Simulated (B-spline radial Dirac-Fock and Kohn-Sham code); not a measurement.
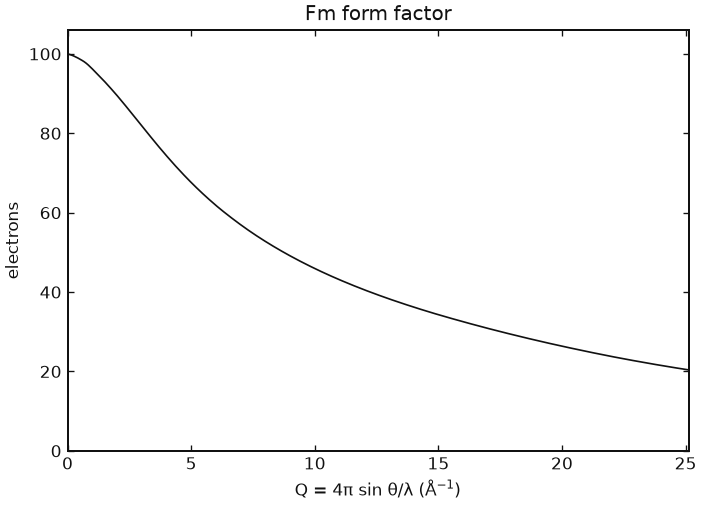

Fig. 1. The X-ray form factor f against Q. Species: atomic Fm ([Rn] 5f12 7s1 7p1), which is not the ground configuration. The calculation used the spherical Dirac–Fock density (average of configuration) (a B-spline radial code).

f starts at 100, the number of electrons, falls to half near Q = 8.75 Å⁻¹, and is 60.4 at Q = 6.28 Å⁻¹ and 39.3 at Q = 12.6 Å⁻¹. The initial fall is set by Σ⟨r²⟩ = 114 bohr².
